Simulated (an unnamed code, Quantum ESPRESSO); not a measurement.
# Ta(100), 5 layers: capacitance across a vacuum gap, part 2 of 6

Wanted: the capacitance of Ta(100), 5 layers by the effective screening medium.

Quantum ESPRESSO 7.5; plane-wave DFT, PBE, GBRV ultrasoft pseudopotentials; geometry by the unnamed code with PAW datasets.

So far. Step 2 (Geometry from the unnamed code): The relaxation lowers the energy by 31 meV an atom. Held were the atoms numbered 1, 2 and 3; the forces quoted are those on the free ones.

## (3) Ground state: charge -0.0329 e

ESM with bc3 puts vacuum below and a metal electrode at the cell's upper end, z = c/2, which holds the counter charge and sets the zero of potential. tot_charge counts missing electrons, so a negative value adds electrons. The energies and forces that the log prints for charged cells are not used here.

Level of this step: plane-wave DFT, PBE, GBRV ultrasoft pseudopotentials (Quantum ESPRESSO 7.5).

Input file q0.in:

```
&control
  prefix = 'q0'
  outdir = './out'
  pseudo_dir = './pseudo'
  calculation = 'scf'
  tprnfor = .true.
/
&system
  ibrav = 0
  nat = 5
  ntyp = 1
  ecutwfc = 40
  ecutrho = 200
  occupations = 'smearing'
  smearing = 'mv'
  degauss = 0.02
  assume_isolated = 'esm'
  esm_bc = 'bc3'
  tot_charge = -0.0329
/
&electrons
  conv_thr = 1e-08
  mixing_beta = 0.4
  electron_maxstep = 120
  mixing_mode = 'local-TF'
/
ATOMIC_SPECIES
  Ta  180.9479  ta_pbe_v1.uspp.F.UPF
CELL_PARAMETERS angstrom
  3.31000000000000 0.00000000000000 0.00000000000000
  0.00000000000000 3.31000000000000 0.00000000000000
  0.00000000000000 0.00000000000000 21.62000000000000
ATOMIC_POSITIONS crystal
  Ta  0.000000000000 0.000000000000 -0.033382034364
  Ta  0.500000000000 0.500000000000 0.043167456836
  Ta  0.000000000000 0.000000000000 0.119716948036
  Ta  0.500000000000 0.500000000000 0.198022478801
  Ta  -0.000000000000 0.000000000000 0.264649379415
K_POINTS automatic
  8 8 1 0 0 0
```

The run is started by

```bash
$ OMP_NUM_THREADS=1 mpirun -n 4 pw.x -nk 4 -in q0.in > q0.out
```

The log of the run:

```text
Program PWSCF v.7.5 starts
[citation notice left out]

     Parallel version (MPI & OpenMP), running on       4 processor cores
     Number of MPI processes:                 4
     Threads/MPI process:                     1

     MPI processes distributed on     1 nodes
[...]
Current dimensions of program PWSCF are:
     Max number of different atomic species (ntypx) = 10
     Max number of k-points (npk) =  40000
     Max angular momentum in pseudopotentials (lmaxx) =  4
     Message from routine setup:
     using ibrav=0 with symmetry is DISCOURAGED, use correct ibrav instead

     K-points division:     npool     =       4
     Subspace diagonalization in iterative solution of the eigenvalue problem:
     a serial algorithm will be used

     G-vector sticks info
     --------------------
     sticks:   dense  smooth     PW     G-vecs:    dense   smooth      PW
     Sum         621     497    149                76163    54749    9303

     Using Slab Decomposition

     bravais-lattice index     =            0
     lattice parameter (alat)  =       6.2550  a.u.
     unit-cell volume          =    1598.4839 (a.u.)^3
     number of atoms/cell      =            5
     number of atomic types    =            1
     number of electrons       =        65.03
     number of Kohn-Sham states=           39
     kinetic-energy cutoff     =      40.0000  Ry
     charge density cutoff     =     200.0000  Ry
     scf convergence threshold =      1.0E-08
     mixing beta               =       0.4000
     number of iterations used =            8  local-TF  mixing
     Exchange-correlation= SLA  PW   PBE  PBE
                           (   1   4   3   4   0   0   0)

     Effective Screening Medium Method
     =================================
     Boundary Conditions: Vacuum-Slab-Metal
     total charge in unit cell        =  -0.0329
     grid points for fit at edges     =        4

     celldm(1)=   6.254993  celldm(2)=   0.000000  celldm(3)=   0.000000
     celldm(4)=   0.000000  celldm(5)=   0.000000  celldm(6)=   0.000000

     crystal axes: (cart. coord. in units of alat)
               a(1) = (   1.000000   0.000000   0.000000 )
               a(2) = (   0.000000   1.000000   0.000000 )
               a(3) = (   0.000000   0.000000   6.531722 )

     reciprocal axes: (cart. coord. in units 2 pi/alat)
               b(1) = (  1.000000  0.000000  0.000000 )
               b(2) = (  0.000000  1.000000  0.000000 )
               b(3) = (  0.000000  0.000000  0.153099 )

     PseudoPot. # 1 for Ta read from file:
     ./pseudo/ta_pbe_v1.uspp.F.UPF
     Pseudo is Ultrasoft + core correction, Zval = 13.0
     Generated by new atomic code, or converted to UPF format
     Using radial grid of  921 points,  7 beta functions with:
                l(1) =   0
                l(2) =   0
                l(3) =   1
                l(4) =   1
                l(5) =   2
                l(6) =   2
                l(7) =   3
     Q(r) pseudized with  6 coefficients,  rinner =    1.300   1.300   1.300
                                                       1.300   1.300   1.300
                                                       1.300

     atomic species   valence    mass     pseudopotential
     Ta               13.00   180.94790     Ta( 1.00)

      8 Sym. Ops. (no inversion) found

   Cartesian axes

     site n.     atom                  positions (alat units)
         1        Ta     tau(   1) = (   0.0000000   0.0000000  -0.2180422  )
         2        Ta     tau(   2) = (   0.5000000   0.5000000   0.2819578  )
         3        Ta     tau(   3) = (   0.0000000   0.0000000   0.7819578  )
         4        Ta     tau(   4) = (   0.5000000   0.5000000   1.2934278  )
         5        Ta     tau(   5) = (   0.0000000   0.0000000   1.7286162  )

     number of k points=    15  Marzari-Vanderbilt smearing, width (Ry)=  0.0200
                       cart. coord. in units 2pi/alat
        k(    1) = (   0.0000000   0.0000000   0.0000000), wk =   0.0312500
        k(    2) = (   0.0000000   0.1250000   0.0000000), wk =   0.1250000
        k(    3) = (   0.0000000   0.2500000   0.0000000), wk =   0.1250000
        k(    4) = (   0.0000000   0.3750000   0.0000000), wk =   0.1250000
        k(    5) = (   0.0000000  -0.5000000   0.0000000), wk =   0.0625000
        k(    6) = (   0.1250000   0.1250000   0.0000000), wk =   0.1250000
        k(    7) = (   0.1250000   0.2500000   0.0000000), wk =   0.2500000
        k(    8) = (   0.1250000   0.3750000   0.0000000), wk =   0.2500000
        k(    9) = (   0.1250000  -0.5000000   0.0000000), wk =   0.1250000
        k(   10) = (   0.2500000   0.2500000   0.0000000), wk =   0.1250000
[...]
k(   15) = (  -0.5000000  -0.5000000   0.0000000), wk =   0.0312500

     Dense  grid:    76163 G-vectors     FFT dimensions: (  30,  30, 192)

     Smooth grid:    54749 G-vectors     FFT dimensions: (  25,  25, 180)

     Initial potential from superposition of free atoms

     starting charge      64.9944, renormalised to      65.0329

     negative rho (up, down):  4.717E-01 0.000E+00
     Starting wfcs are   65 randomized atomic wfcs

     Self-consistent Calculation

     iteration #  1     ecut=    40.00 Ry     beta= 0.40
     Davidson diagonalization with overlap
     ethr =  1.00E-02,  avg # of iterations =  1.2

     negative rho (up, down):  4.765E-01 0.000E+00

     total energy              =    -709.15228963 Ry
     estimated scf accuracy    <       6.56858239 Ry

     iteration #  2     ecut=    40.00 Ry     beta= 0.40
[...]
negative rho (up, down):  4.901E-01 0.000E+00

[...]
total energy              =    -708.75298429 Ry
     estimated scf accuracy    <       3.70488449 Ry

     iteration #  3     ecut=    40.00 Ry     beta= 0.40
[...]
negative rho (up, down):  4.861E-01 0.000E+00

[...]
total energy              =    -708.96975478 Ry
     estimated scf accuracy    <       0.45281561 Ry

     iteration #  4     ecut=    40.00 Ry     beta= 0.40
[...]
negative rho (up, down):  4.850E-01 0.000E+00

[...]
total energy              =    -709.14044707 Ry
     estimated scf accuracy    <       0.79865328 Ry

[...]
iteration #  9     ecut=    40.00 Ry     beta= 0.40
[...]
negative rho (up, down):  4.866E-01 0.000E+00

[...]
total energy              =    -709.18657870 Ry
     estimated scf accuracy    <       0.82427793 Ry

     iteration # 10     ecut=    40.00 Ry     beta= 0.40
[...]
negative rho (up, down):  4.848E-01 0.000E+00

[...]
total energy              =    -709.04518319 Ry
     estimated scf accuracy    <       0.77671862 Ry

     iteration # 11     ecut=    40.00 Ry     beta= 0.40
[...]
c_bands:  1 eigenvalues not converged
[...]
negative rho (up, down):  4.865E-01 0.000E+00

[...]
total energy              =    -709.19059374 Ry
     estimated scf accuracy    <       1.59197401 Ry

     iteration # 12     ecut=    40.00 Ry     beta= 0.40
[...]
negative rho (up, down):  4.933E-01 0.000E+00

[...]
total energy              =    -709.05668582 Ry
     estimated scf accuracy    <       1.58834283 Ry

     iteration # 13     ecut=    40.00 Ry     beta= 0.40
[...]
negative rho (up, down):  4.927E-01 0.000E+00

[...]
total energy              =    -709.15212765 Ry
     estimated scf accuracy    <       0.14995411 Ry

     iteration # 14     ecut=    40.00 Ry     beta= 0.40
[...]
negative rho (up, down):  4.928E-01 0.000E+00

[...]
total energy              =    -709.15590393 Ry
     estimated scf accuracy    <       0.18013908 Ry

[...]
iteration # 36     ecut=    40.00 Ry     beta= 0.40
[...]
negative rho (up, down):  4.901E-01 0.000E+00

[...]
total energy              =    -709.14765676 Ry
     estimated scf accuracy    <       0.00000336 Ry

     iteration # 37     ecut=    40.00 Ry     beta= 0.40
[...]
negative rho (up, down):  4.901E-01 0.000E+00

[...]
total energy              =    -709.14751977 Ry
     estimated scf accuracy    <       0.00000023 Ry

     iteration # 38     ecut=    40.00 Ry     beta= 0.40
[...]
negative rho (up, down):  4.901E-01 0.000E+00

[...]
total energy              =    -709.14751570 Ry
     estimated scf accuracy    <       0.00000025 Ry

     iteration # 39     ecut=    40.00 Ry     beta= 0.40
[...]
negative rho (up, down):  4.901E-01 0.000E+00

[...]
total energy              =    -709.14749822 Ry
     estimated scf accuracy    <       0.00000022 Ry

     iteration # 40     ecut=    40.00 Ry     beta= 0.40
[...]
negative rho (up, down):  4.901E-01 0.000E+00

[...]
total energy              =    -709.14744553 Ry
     estimated scf accuracy    <       0.00000003 Ry

     iteration # 41     ecut=    40.00 Ry     beta= 0.40
[...]
c_bands:  1 eigenvalues not converged
[...]
negative rho (up, down):  4.901E-01 0.000E+00

[...]
total energy              =    -709.14744368 Ry
     estimated scf accuracy    <       0.00000014 Ry

     iteration # 42     ecut=    40.00 Ry     beta= 0.40
[...]
negative rho (up, down):  4.901E-01 0.000E+00

[...]
total energy              =    -709.14743620 Ry
     estimated scf accuracy    <       0.00000002 Ry

     iteration # 43     ecut=    40.00 Ry     beta= 0.40
[...]
negative rho (up, down):  4.901E-01 0.000E+00

[...]
End of self-consistent calculation

          k = 0.0000 0.0000 0.0000 (  6787 PWs)   bands (ev):

   -70.5864 -70.2747 -69.6683 -69.5702 -69.3627 -37.1109 -36.9392 -36.9392
   -36.8910 -36.7348 -36.7348 -36.3770 -36.2225 -36.2225 -36.0618 -35.8663
   -35.8663 -35.7296 -35.6161 -35.6161  -9.8371  -8.3822  -6.4500  -6.1019
    -5.8466  -5.2812  -5.2793  -3.5334  -2.5195  -2.3363  -1.8424  -1.8422
    -1.7452  -1.6274  -1.6273  -1.2032  -1.1903  -1.1902  -1.0131

          k = 0.0000 0.1250 0.0000 (  6821 PWs)   bands (ev):

   -70.5850 -70.2726 -69.6633 -69.5724 -69.3638 -37.1150 -36.9752 -36.9310
   -36.9091 -36.7720 -36.7169 -36.3630 -36.2977 -36.2072 -36.0014 -35.9108
   -35.8755 -35.6975 -35.6391 -35.6376  -9.5123  -8.1246  -6.3289  -5.9006
    -5.6314  -5.3504  -4.9342  -3.5563  -2.7009  -2.4178  -2.3957  -2.2279
    -2.0256  -1.6695  -1.5475  -1.5383  -1.2312  -0.3662  -0.3145

          k = 0.0000 0.2500 0.0000 (  6851 PWs)   bands (ev):

   -70.5818 -70.2676 -69.6495 -69.5793 -69.3665 -37.1283 -37.0565 -36.9558
   -36.9111 -36.8510 -36.6721 -36.3936 -36.3639 -36.1621 -35.9669 -35.9365
   -35.9011 -35.7013 -35.6905 -35.6449  -8.6141  -7.4821  -6.2143  -5.6391
    -5.4485  -5.0043  -4.0226  -3.2618  -3.1607  -3.0049  -2.9168  -2.5540
    -2.2590  -1.9123  -1.8840  -1.1050  -0.8188  -0.5503  -0.1735

          k = 0.0000 0.3750 0.0000 (  6848 PWs)   bands (ev):

   -70.5786 -70.2626 -69.6304 -69.5914 -69.3693 -37.1473 -37.1314 -36.9997
   -36.9289 -36.8907 -36.6240 -36.4576 -36.3920 -36.0898 -35.9868 -35.9410
   -35.9197 -35.7787 -35.6879 -35.6401  -7.3901  -6.8663  -6.2789  -5.7607
    -5.3622  -4.3529  -3.6487  -3.4467  -3.1563  -3.0560  -2.9239  -2.6673
    -2.3956  -2.0747  -1.6243  -1.0259  -0.6422  -0.5941  -0.3444

          k = 0.0000-0.5000 0.0000 (  6888 PWs)   bands (ev):

   -70.5772 -70.2605 -69.6144 -69.6045 -69.3704 -37.1622 -37.1564 -37.0134
   -36.9648 -36.8824 -36.6032 -36.4824 -36.4059 -36.0071 -36.0047 -36.0045
   -35.9016 -35.8178 -35.6885 -35.6379  -6.6870  -6.5686  -6.2487  -5.7411
    -5.7129  -3.8305  -3.8037  -3.6577  -3.3511  -2.9683  -2.8110  -2.7676
    -2.6194  -1.8071  -1.4129  -1.2748  -0.3520  -0.2159  -0.1649

          k = 0.1250 0.1250 0.0000 (  6859 PWs)   bands (ev):

   -70.5837 -70.2707 -69.6586 -69.5743 -69.3646 -37.1163 -36.9703 -36.9659
   -36.9159 -36.7746 -36.7464 -36.3591 -36.2831 -36.2606 -35.9762 -35.9192
   -35.8838 -35.7094 -35.6670 -35.6229  -9.1988  -7.8543  -6.1469  -5.6439
    -5.4624  -5.0485  -4.9681  -3.6549  -3.0781  -2.6975  -2.5696  -2.3002
    -2.0918  -1.8291  -1.7088  -1.5369  -1.3670  -0.5718  -0.3156

[...]
the Fermi energy is    -2.2908 ev

!    total energy              =    -709.14739599 Ry
     estimated scf accuracy    <          8.3E-09 Ry
     smearing contrib. (-TS)   =      -0.00066169 Ry
     internal energy E=F+TS    =    -709.14673430 Ry

     The total energy is F=E-TS. E is the sum of the following terms:
     one-electron contribution =  -35491.06363827 Ry
     hartree contribution      =   17727.05449882 Ry
     xc contribution           =    -210.89252703 Ry
     ewald contribution        =   17265.75493217 Ry

     convergence has been achieved in  43 iterations

     negative rho (up, down):  4.901E-01 0.000E+00

     Forces acting on atoms (cartesian axes, Ry/au):

     atom    1 type  1   force =     0.00000000    0.00000000    0.05516074
     atom    2 type  1   force =     0.00000000    0.00000000   -0.05975008
     atom    3 type  1   force =     0.00000000    0.00000000    0.00368918
     atom    4 type  1   force =     0.00000000    0.00000000    0.00014292
     atom    5 type  1   force =     0.00000000    0.00000000   -0.00048451

     Total force =     0.081404     Total SCF correction =     0.000327

[...]
=------------------------------------------------------------------------------=
   JOB DONE.
=------------------------------------------------------------------------------=
[...]
```

Hardware: 4 MPI ranks of Arm Neoverse V2, shared host.

Numbers from this step:

| Item | Value |
| --- | --- |
| Fermi energy | -2.291 eV |
| slope of the potential below | -0.005555 eV/Å |
| vacuum line at the lower end of the cell, over the Fermi level | 4.017 eV |
| slope of the potential above | -0.5289 eV/Å |
| vacuum line at the upper end of the cell, over the Fermi level | 2.294 eV |

The potential energy, planar mean oscillates, so the rows of the table below give means over windows of 1.69 Å about each position, cut where the curve ends. Its maxima inside the range that stand out by 2 % of the span (Å: eV): 0.9: -4.87, 2.6: -4.93, 4.2: -4.95, 8.2: 3.38. Its minima: 0.0: -6.15, 1.8: -6.18, 3.4: -5.81, 5.1: -7.99.

Electrostatic potential energy of an electron; zero at the Fermi level. Table of potential energy, planar mean by z; means over each step:

```csv
z (Å),"potential energy, planar mean (eV)"
-9.96,4.01
-8.28,4.01
-6.59,4.00
-4.90,3.98
-3.21,3.61
-1.52,-2.12
0.17,-5.57
1.86,-5.52
3.55,-5.36
5.24,-6.43
6.93,-0.0113
8.62,3.26
10.31,2.68
```

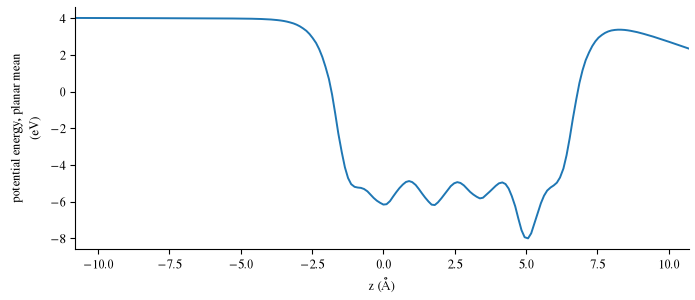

Potential energy, planar mean, plotted against z.

The run needed 43 iterations to bring the estimated error under 1e-08 Ry.

Inside the slab this potential holds the local part of the pseudopotentials, which can be repulsive at the nuclei; only its value in the vacuum has a meaning of its own.

Gauss's law asks for a slope of 180.95 q/A = -0.543 eV/Å in the gap; the run gives -0.529.

(Continued in part 3 of 6.)

[Logs are printed without paths, hosts, clocks, repeated set-up lines and the standing remarks that a program may print on its own settings, such as how far it seeks lower states.]

[Hosts, paths, dates, database ids (printed as entryN), source tags and the programs' standing remarks are cut or masked in the printed files.]

[Maps of the electrostatic potential energy from the unnamed code leave out the sawtooth potential of an applied field or a dipole correction, so their vacuum need not be flat; planar profiles and work functions include it.]
